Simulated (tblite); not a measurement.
**Single-point calculation, with input and output: C₃H₈Ge₂**

C₃H₈Ge₂, SMILES C=[C]1[CH2][GeH2][GeH2]1, computed with IPEA1-xTB, R-SCC (tblite 0.8.0).

The geometry comes from this level: GFN2-xTB.

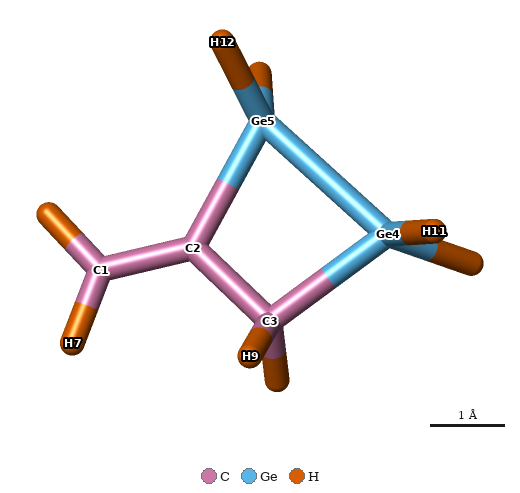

Fig. 1: The input geometry (stick view, seen at a tilt; atoms are numbered from 1 in the order of the input). Sticks mark near contacts. Bond lengths as drawn: C–C 1.32 to 1.52 Å, C–Ge 1.98 to 2.01 Å, C–H 1.08 to 1.09 Å, Ge–Ge 2.41 Å and Ge–H 1.52 Å.

Results in brief

- outcome: converged
- total energy: −16.185427 hartree
- basis functions: 49
- largest force: 0.859 eV/Å
- HOMO: −12.65 eV
- LUMO: −7.37 eV
- dipole moment: 3.49 D
- hardware: 1 thread of Arm Neoverse V1, 24 GiB of memory available, shared host
- peak memory: 0.069 GiB

Remarks

Settings chosen away from the usual ones: electronic_temperature. These settings are looser than, or depart from, a standard set-up, so the numbers are not reference values for this system.

The input (calc.py)
```python
# IPEA1-xTB single point
import json
import numpy as np
from tblite.interface import Calculator

symbols = ["C", "C", "C", "Ge", "Ge", "H", "H", "H", "H", "H", "H", "H", "H"]
numbers = np.array([6, 6, 6, 32, 32, 1, 1, 1, 1, 1, 1, 1, 1])
positions = np.array([  # bohr
    [-2.597164, 1.881336, 2.408078],
    [-0.932920, 0.744665, 0.931200],
    [-1.572063, -1.369182, -0.891422],
    [1.842823, -2.054397, -2.385099],
    [2.751781, 1.308503, 0.544676],
    [-2.038826, 3.378887, 3.673590],
    [-4.577710, 1.374530, 2.422837],
    [-2.982574, -0.757175, -2.267256],
    [-2.389332, -2.981024, 0.104559],
    [1.980527, -1.687960, -5.227701],
    [2.786817, -4.734917, -1.987557],
    [4.267720, 0.928158, 2.954719],
    [3.460901, 3.968576, -0.280605],
])

tb = Calculator("IPEA1-xTB", numbers, positions, charge=0, uhf=0)
tb.set("temperature", 8000 * 3.166811563e-6)  # kB T in hartree
res = tb.singlepoint()

print(f"E(total): {res.get('energy') * 27.211386:.8f} eV")
eps = np.atleast_2d(res.get("orbital-energies")) * 27.211386
occ = np.atleast_2d(res.get("orbital-occupations"))
filled = occ.sum(axis=0) if eps.shape[0] == 1 else occ[0]
homo = np.nonzero(filled > 0.5)[0].max()
print(f"HOMO {eps[0, homo]:.4f} eV")
if homo + 1 < eps.shape[1]:
    print(f"LUMO {eps[0, homo + 1]:.4f} eV, gap {eps[0, homo + 1] - eps[0, homo]:.4f} eV")
mu = res.get("dipole") * 2.541746
print(f"Dipole moment: {np.linalg.norm(mu):.4f} D, components " + " ".join(f"{c:.4f}" for c in mu))
q = res.get("charges")
print("Charges:", " ".join(f"{s}{i + 1}={c:+.4f}" for i, (s, c) in enumerate(zip(symbols, q))))
out = {k: np.asarray(res.get(k)).tolist() for k in ("energy", "gradient", "charges", "dipole", "orbital-energies", "orbital-occupations")}
out.update(symbols=symbols, positions=(positions * 0.529177210903).tolist())
json.dump(out, open("results.json", "w"))
```

Command:
```bash
python calc.py
```

Output
```
------------------------------------------------------------
  cycle        total energy    energy error   density error
------------------------------------------------------------
      1     -16.16111702035  -1.6418254E+01   4.6127027E-01
      2     -16.15019933439   1.0917686E-02   2.8356379E-01
      3     -15.75929105523   3.9090828E-01   1.9971582E-01
      4     -16.18399508430  -4.2470403E-01   1.7561740E-02
      5     -16.18435511749  -3.6003319E-04   1.3171288E-02
      6     -16.18528381280  -9.2869531E-04   5.6360010E-03
      7     -16.18537944655  -9.5633747E-05   2.8433903E-03
      8     -16.18541887568  -3.9429132E-05   1.1557643E-03
      9     -16.18542611312  -7.2374408E-06   3.5033612E-04
     10     -16.18542656247  -4.4934536E-07   1.8387706E-04
     11     -16.18542675416  -1.9168742E-07   1.0777108E-04
     12     -16.18542678605  -3.1895976E-08   1.3169073E-05
------------------------------------------------------------

 total:                                   0.009 sec
E(total): -440.42789585 eV
HOMO -12.6463 eV
LUMO -7.3692 eV, gap 5.2771 eV
Dipole moment: 3.4863 D, components -3.3719 0.0451 0.8846
Charges: C1=-0.0251 C2=+0.0343 C3=-0.0061 Ge4=-0.3019 Ge5=-0.2983 H6=+0.0699 H7=+0.0599 H8=+0.0764 H9=+0.0764 H10=+0.0789 H11=+0.0790 H12=+0.0783 H13=+0.0783
```

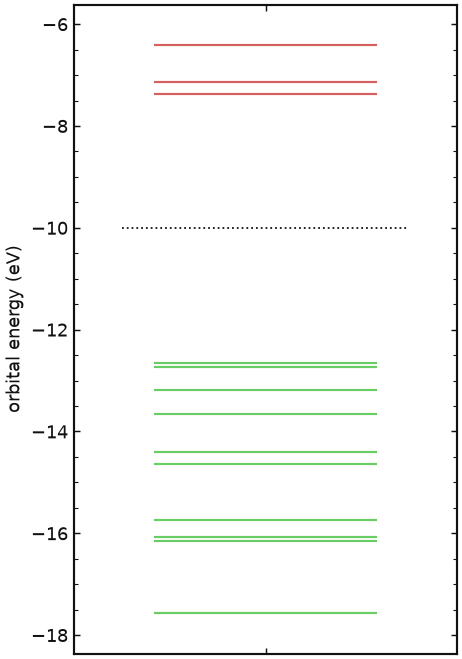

Fig. 2: Orbital energies near the frontier; the dotted line parts filled from empty levels, and levels within 0.02 eV of each other stand side by side. Highest filled −12.65 eV, lowest empty −7.37 eV, 5.28 eV apart.

Time and hardware: the tblite run behind this (13 atoms in its input) took 0.16 s on one thread of Arm Neoverse V1. The machine was shared with other jobs, which can slow a run.
